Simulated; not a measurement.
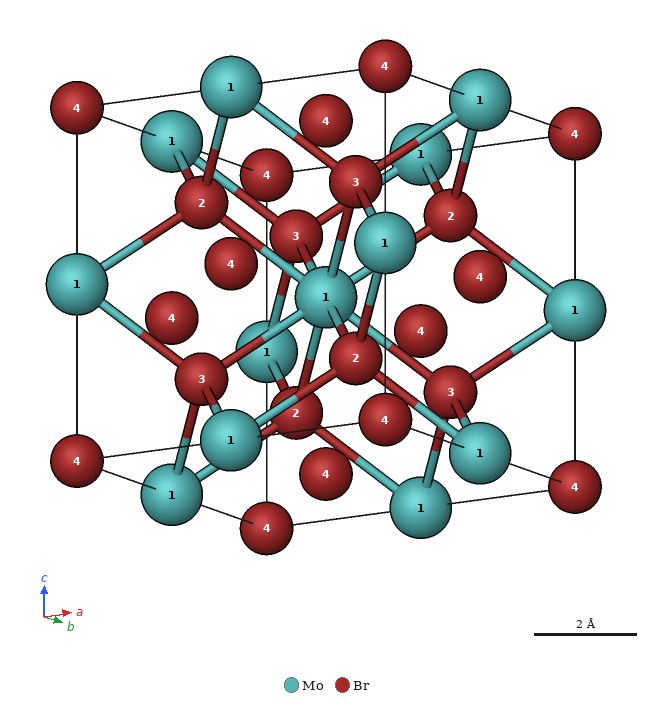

Figure 1. The structure (ball-and-stick view of the cell 4 times as large as that of the calculation, set on its symmetry axes, seen at an oblique angle; atoms are numbered from 1 in the order of the input). An atom can appear more than once, as a periodic image.

# Band-structure calculation, with input and output: MoBr3

- system: MoBr3 (Fm-3m, 4 atoms in the cell)
- method: DFT PBE, scalar-relativistic, plane waves, PAW, spin-polarised

The structure was made by a generator, so it may or may not be a known phase. Figures and captions count atoms from 1; the log counts them from 0 in places.

What the program printed
```
Warning: checkpoint.read: spin seed differs: saved 9277de5bcce1…, current cbc1726d4a43…; the loaded state replaces the seed-built initial guess (but the starting_ns of a DFT+U solve that opens without the state's occupation matrices), so the run may converge into the producing seed's basin, or, where the symmetry group that follows from this deck's starting moments and starting_ns does not hold the saved magnetisation, lose that magnetisation at its first build. Where atoms have moved since the state was saved, this difference can also decide whether moments are moved with them. A self-consistent run of this deck without the state starts from its starting moments and, under a DFT+U term, its starting_ns
scf.n_extra_bands = 10 over 18 filled bands (N_el = 35.0): the run solves 28 bands
Engine: dft, x86_64-unknown-linux-gnu
Pseudopotentials: kind: paw
Pseudopotential: Mo, paw, valence charge 14, recommended cutoff 420 eV (normal), Mo.paw
Pseudopotential: Br, paw, valence charge 7, recommended cutoff 420 eV (normal), Br.paw
Functional definition: PBE
  parameter kappa = 0.804
  parameter beta = 0.06672455060314922
  exchange = pbe_x(kappa = kappa, mu = beta*pi^2/3)
  correlation = pbe_c(beta = beta)
Crystal: 4 atoms, lattice volume = 91.890 Å³
Basis set: ecut = 420 eV, 1807 PW (Γ), exchange–correlation on 72×72×72 points (8 copies of the dense FFT grid, shifted against one another)
Bands: 28, of which v1, the nominal top of the filled ones, is band 18 counted from 1 (17 counted from 0)
Symmetry: 48 space group operations
Space group: Fm-3m (ITA 225), of the structure as read, at distance tolerance 4.5e-5 Å
Magnetic group: BNS 225.116 (UNI 1618), of the structure as read, at distance tolerance 4.5e-5 Å
k-points: 72 of 1728
Non-local potential: Mo, projectors of the file, l = 0: 3, l = 1: 2, l = 2: 2, l = 3: 1
Non-local potential: Br, projectors of the file, l = 0: 2, l = 1: 2, l = 2: 2
PAW form: soft (Blöchl's): semilocal exchange-correlation on the pseudo side does not see the compensation charge
PAW one-centre angular grid: Mo, 590 points (default); XC on 64 Gauss nodes
PAW one-centre angular grid: Br, 110 points (default); XC on 64 Gauss nodes
Initial density: read from a saved state, or passed on in memory by an earlier SCF of this step, an earlier step, the calling program or the single point that the run made first
Starting moments: Σ|m| = 3.71 μB on 4 of 4 sites; this step starts from the density that it was given
Initial wavefunctions: pseudopotential atomic-orbital guess
Functional: x = pbe(κ = 0.804, μ = 0.2195149727645171), c = pbe(β = 0.06672455060314922)
iter 1 solved again at ethr=6.81e-8 eV; its pass at ethr=3.10e-3 eV (dr2=2.38e-5 eV) is discarded
SCF iter   1: F=—  HF=-13303.040000 eV  |F-HF|=—  |Δ(HF+E_count)|=         —  Δρ=2.89e-7 (↑1.20e-7 ↓2.89e-7)  dr2=7.81e-11  dr2_m=1.61e-11  M=3.000 μB ∫|m|=3.826 μB  β_m=0.30  ethr=6.81e-8  ⟨swp⟩=5.1  Hψ=34237  notcnv=0
eigensolver tolerance schedule: the retry pair's looser diagonalisation over-reported the residual by 304950.40 of it (diagonalisation noise at an unbounded share of the residual, at the tolerance the schedule requests for it); recorded, not acted on — ethr = c·dr2/N_el stays at c = 1.0e-1
preconditioner: auto → Kerker (q_TF=auto, 2.323 Å⁻¹)  [metal: Δε(μ)=0.011 eV  Ē_g=10.850 eV  σ=0.100 eV  W_gap=0.06  n_scr=14 (ndim 8)  ℏωp=20.1 eV  f_vac=0.000  D(μ)=2.43/eV (n_scr^D=14)]
spin=Collinear: Kerker preconditioning applied to the charge; magnetization (m = ρ↑ − ρ↓) channel mixes plain (no charge-response kernel on spin).
SCF iter   2: F=-13303.040000 eV  HF=-13303.040000 eV  |F-HF|=1.82e-12  |Δ(HF+E_count)|=   2.11e-7  Δρ=7.70e-8 (↑2.99e-8 ↓7.70e-8)  dr2=4.94e-12  dr2_m=1.13e-12  M=3.000 μB ∫|m|=3.826 μB  ethr=1.00e-12  ⟨swp⟩=13.5  Hψ=28297  notcnv=0
SCF 1 converged in 2 iterations: F = -13303.040000 eV  dr2 = 4.94e-12
  greatest PAW one-centre occupation: 0.998 electrons in one spin orbital (limit 2), on the Mo atom at site 0 (counted from 0), in its partial waves of l = 0
NSCF: frozen V_eff on 86 k-points
NSCF: frozen V_eff on 120 k-points
SCF converged after 2 iterations
Magnetization: 3.0000 μB (19.0000 up, 16.0000 down)
Absolute magnetization: 3.8244 μB (∫|ρ↑−ρ↓|, with the PAW one-centre terms)
Spin contamination: 0.2660 ħ² per cell (⟨S²⟩ above its minimum at these occupations)
Per-site moments (μB) at R_I (Å): [(2.984368236375091, 1.2794797362461308), (-0.13756224836236278, 1.2794797362461308), (-0.13756224836236272, 1.2794797362461308), (-0.12086478503655546, 1.2794797362461308)]
Free energy (F): -13303.040000 eV
Harris-Foulkes:  -13303.040000 eV  (|F-HF|=1.82e-12)
Internal energy: -13303.027874 eV  (E = F + TS)
E sigma→0 (E₀):  -13303.033937 eV
Entropy (-TS):   -0.012127 eV (-3.032 meV/atom)
Fermi energy:    8.438376 eV
--- Per-component energies (eV) ---
  E_band       = -187.197417
  E_kinetic    = 835.649386
  E_local      = -1744.200167  (includes V_loc(G=0)·N_el)
  E_nonlocal   = 358.927808
  E_hartree    = 538.194671
  E_xc         = -971.419065
  E_vxc        = -532.696569  (∫ρ·V_xc dr)
  E_paw        = -9943.573649  (= ΣΔE_a)
  E_vpaw       = -181.267192  (= ΣTr[D̂ρ^β])
  E_aug_tail   = 0.000033  (compensation charges beyond the density's cutoff)
  E_ewald      = -2376.606891
  E_smearing   = -0.012127  (= −TS)
  E_closure    = -0.000000  (closes the sum)
  Σ components = -13303.040000   (vs F -13303.040000, Δ=0.00e0)
--- Forces (eV/Å), atoms counted from 1 ---
  atom   1  Mo     0.00000000    -0.00000000     0.00000000
  atom   2  Br     0.00000000    -0.00000000     0.00000000
  atom   3  Br     0.00000000     0.00000000    -0.00000000
  atom   4  Br     0.00000000     0.00000000    -0.00000000
  max |Σ_I F_I| component: 9.25e-18 eV/Å
--- Stress (GPa, compression-positive) ---
       -0.014566      -0.000000      -0.000000
        0.000000      -0.014566       0.000000
       -0.000000      -0.000000      -0.014566
  P = ⅓ Tr σ = -0.0146 GPa (-0.146 kbar)
--- Band table (eV; the first three rows and the last of 144) ---
  k-point 0 ↑: bands = ["-53.8457", "-27.9860", "-27.9860", "-27.9860", "-7.8368", "-6.1998", "-4.8963", "3.6402", "3.6402", "3.6402", "4.9329", "4.9329", "4.9329", "6.7655", "6.7655", "7.1176", "7.1176", "7.1176", "8.7843", "8.7843", "8.7843", "9.8331", "15.3220", "15.3220", "15.3220", "15.3627", "15.3627", "20.9403"]
  k-point 1 ↑: bands = ["-53.8457", "-27.9861", "-27.9860", "-27.9860", "-7.8043", "-6.2195", "-4.9282", "3.5909", "3.6358", "3.6358", "4.8969", "4.8969", "5.1506", "6.7658", "6.8491", "6.8491", "7.0828", "7.0828", "8.8122", "8.8122", "8.8507", "10.1650", "14.9346", "14.9346", "15.0953", "15.8174", "15.8174", "20.7880"]
  k-point 2 ↑: bands = ["-53.8456", "-27.9864", "-27.9861", "-27.9861", "-7.7092", "-6.2772", "-5.0179", "3.5522", "3.6171", "3.6171", "4.8316", "4.8316", "5.5040", "6.3316", "6.9068", "6.9068", "7.1328", "7.1328", "8.7780", "8.8910", "8.8910", "10.8837", "14.6144", "14.6144", "14.7016", "16.3093", "16.3093", "20.4601"]
  k-point 71 ↓: bands = ["-51.8527", "-25.7714", "-25.7714", "-25.7707", "-6.8600", "-6.8600", "-5.9544", "2.4515", "3.9324", "3.9324", "4.2517", "6.0277", "6.4368", "7.3531", "7.4050", "7.4050", "9.7495", "9.8989", "9.8989", "10.0648", "10.0865", "12.5889", "15.2950", "15.2950", "16.1577", "17.7660", "17.7660", "18.4013"]
--- Löwdin populations: 4 sites ---
  site symbol       q [e]    m [muB]
     0     Mo     13.2705     3.3957
     1     Br      7.0993    -0.1503
     2     Br      7.0993    -0.1503
     3     Br      7.3177    -0.1297
  spilling = 0.006091 (of n_electrons = 35.000000)
--- Bader charges: 4 sites ---
  site symbol  charge [e]  shift [e]    m [muB]
     0     Mo      1.2206     0.0000     3.2563
     1     Br     -0.4107     0.0000    -0.0771
     2     Br     -0.4107     0.0000    -0.0771
     3     Br     -0.3992     0.0000    -0.1021
  estimated error of the sums over rays = 6.1e-4 e
```

File bader_charges.tsv
```
# site	symbol	x_ang	y_ang	z_ang	partial_charge_e	electrons	volume_ang3	relative_density_drop	shared_charge_e	partial_wave_shift_e	spin_moment_mub
# quadrature_error_electrons = 6.1e-4
0	Mo	3.5816	3.5816	3.5816	1.22064	40.77936	19.76	-	1.22064	0.00000	3.25625
1	Br	5.3724	5.3724	5.3724	-0.41072	35.41072	24.21	-	-0.41072	0.00000	-0.07708
2	Br	1.7908	1.7908	1.7908	-0.41071	35.41071	24.21	-	-0.41071	0.00000	-0.07709
3	Br	0.0000	0.0000	0.0000	-0.39921	35.39921	23.71	-	-0.39921	0.00000	-0.10208
```

File populations.tsv
```
# site	symbol	l	j	q_up	q_dn
# orbitals = lowdin
# n_electrons = 35.000000
# spilling = 0.006091
0	Mo	0_4S	-	0.998469	0.998324
0	Mo	0_5S	-	0.298199	0.235443
0	Mo	1_4P	-	2.999449	2.999080
0	Mo	2_4D	-	4.036968	0.704536
1	Br	0_4S	-	0.977629	0.961660
1	Br	1_4P	-	2.496879	2.663161
2	Br	0_4S	-	0.977629	0.961660
2	Br	1_4P	-	2.496879	2.663161
3	Br	0_4S	-	0.991955	0.985569
3	Br	1_4P	-	2.602017	2.738143
```

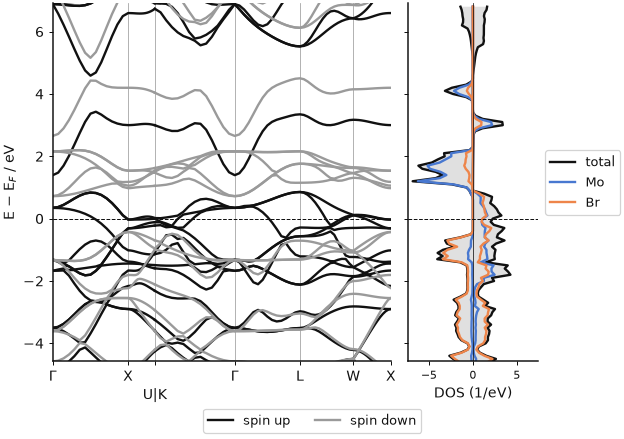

Figure 2. Band structure along Γ–X–U|K–Γ–L–W–X and density of states (projected on Löwdin-orthogonalised atomic shells), with energies from the Fermi level. One spin channel is metallic and the other has a gap: a half-metal.

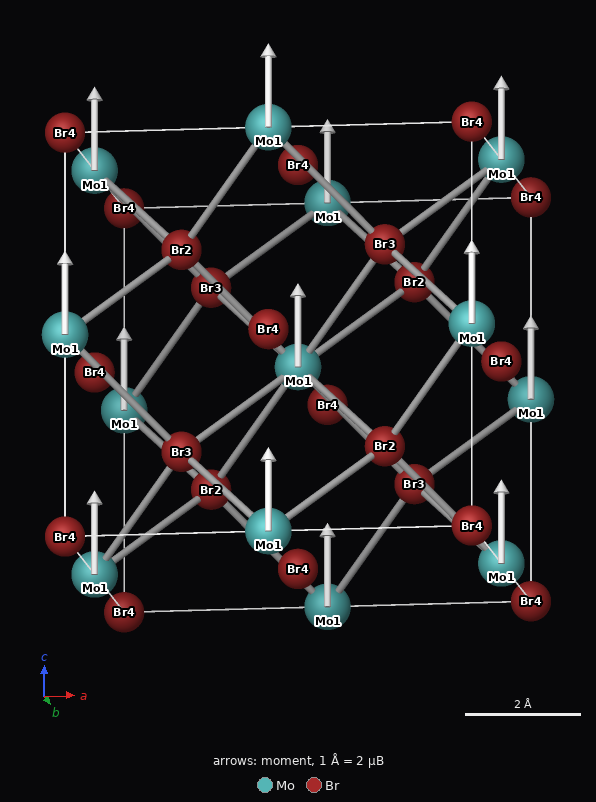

Figure 3. Magnetic moments of the sites as white arrows (ball-and-stick view of the cell 4 times as large as that of the calculation, set on its symmetry axes, seen at an oblique angle; atoms are numbered from 1 in the order of the input); small moments hardly show. The run is collinear, so the axis drawn is arbitrary. Site moments: Mo1 (2.98 μB); Br2, Br3 (−0.14 μB); Br4 (−0.12 μB). They are counted near the atoms and needn't add up to the moment of the cell.

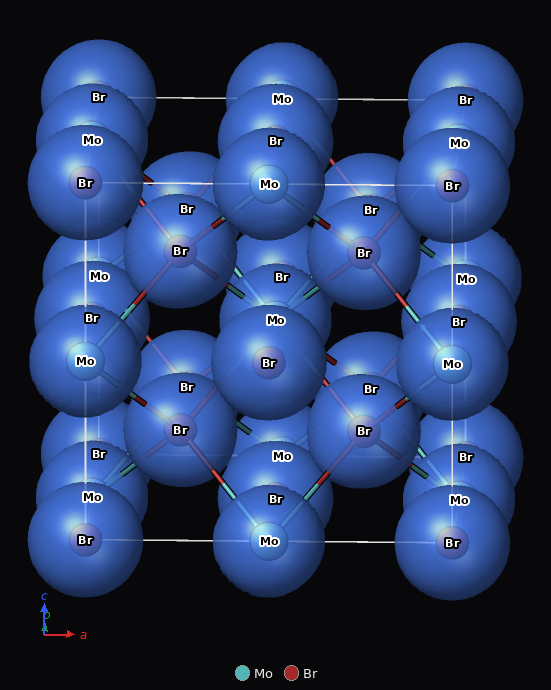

Figure 4. Isosurface of the valence charge density (pseudo) at 0.4 e/Å³ (blue), seen at an oblique angle. Sticks mark near contacts. The outline is the cell set on symmetry axes. At this value the density breaks into separate islands; it holds about 70 % of the electrons treated as valence (semicore included). It is pinched off along the Mo–Br (3.10 Å) contacts. On the grid the lowest density along these lines, outside the cores, is 0.18 e/Å³ (Mo–Br, 3.10 Å). The fields are those of the smooth PAW valence density.

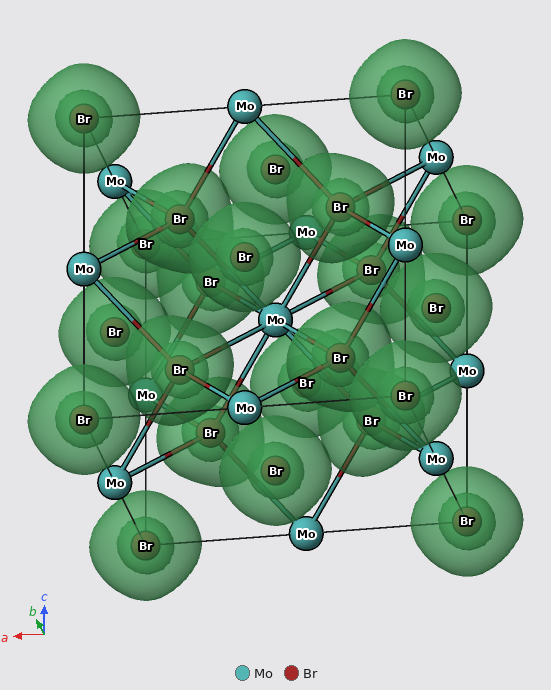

Figure 5. Isosurface of the electron localisation function at 0.7 (green), seen at an oblique angle. Only the valence region is drawn (cores and ρ < 0.01 e/Å³ removed). Sticks mark near contacts. The outline is the cell set on symmetry axes. Profiles from the grid: Mo–Br (3.10 Å): the ELF peaks at about 0.90 in the valence shell of Br, 0.9 Å from its nucleus, and drops to about 0.15 between the two atoms (a polar contact without a shared pair, in a metal).

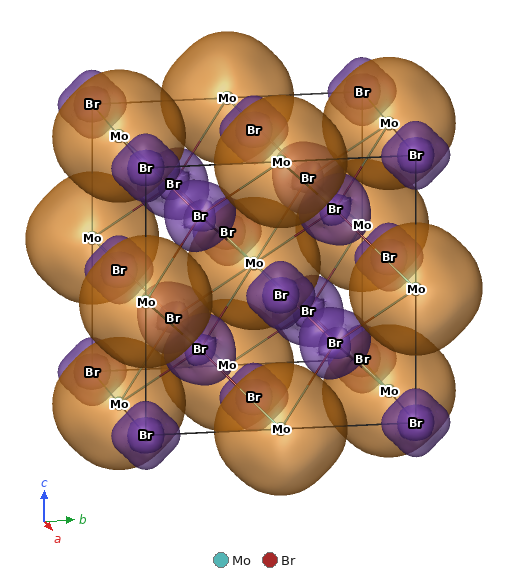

Figure 6. Isosurfaces of the spin density (up minus down) at +0.02 (orange) and −0.02 e/Å³ (purple), seen slightly off an axis. Sticks mark near contacts. The outline is the cell set on symmetry axes. The cell of the calculation (4 atoms) carries 3.0 μB net.

The run was set up as follows.

Input file
```yaml
crystal:
  lattice:
    - [0.0, 3.5816144007, 3.5816144007]
    - [3.5816144007, 0.0, 3.5816144007]
    - [3.5816144007, 3.5816144007, 0.0]
  atoms:
    - { symbol: Mo, position: [0.5, 0.5, 0.5], spin: 3.28 }
    - { symbol: Br, position: [0.75, 0.75, 0.75], spin: -0.15 }
    - { symbol: Br, position: [0.25, 0.25, 0.25], spin: -0.15 }
    - { symbol: Br, position: [0.0, 0.0, 0.0], spin: -0.13 }
basis:
  ecutwfc: 420
kpoints:
  mp_grid: { grid: [12, 12, 12] }
  band_path:
    path:
      - [[0.0, 0.0, 0.0], [0.5, 0.0, 0.5], [0.625, 0.25, 0.625]]
      - [[0.375, 0.375, 0.75], [0.0, 0.0, 0.0], [0.5, 0.5, 0.5], [0.5, 0.25, 0.75], [0.5, 0.0, 0.5]]
    npoints: 14
hamiltonian:
  xc: pbe
scf:
  occupations: { method: gaussian, width: 0.1 }
  n_extra_bands: 10
output:
  forces: true
  stress: true
  eigenvalues: true
  populations: true
  dos: { projected: true, de: 0.02, nscf_kmesh: { grid: [15, 15, 15] } }
  bader: true
  write_density: true
  write_potential: true
  elf: true
  volumetric_format: npy
magnetization:
  spin_polarized: true
checkpoint:
  read: start.run
  write: ck
  compress: false
  write_wavefunctions: false
  write_every: 100000
```

Command:
```bash
dft run input.yaml --threads 1 --pin off --max-ram 2560MiB --backend cpu --events-out ev --progress --plain --runs-dir out
```

Results in brief

- outcome: converged
- space group (tolerance 0.01 Å): Fm-3m (225)
- electrons treated: 35
- free energy: −13303.0400 eV
- Fermi energy: 8.438 eV
- gap on the k-point mesh: none (metallic)
- net moment of the cell: 3.00 μB
- integrated absolute moment: 3.82 μB
- pressure: −0.01 GPa
- largest force (length of the vector): under 0.001 eV/Å
- hardware: 1 thread of Intel Xeon @ 2.50GHz (Skylake/Cascade Lake), 189 GiB of memory available, shared host
- wall time: 2.2 min
- peak memory: 0.56 GiB

Remarks

Warnings of the run: the state was not tested for a lower one.
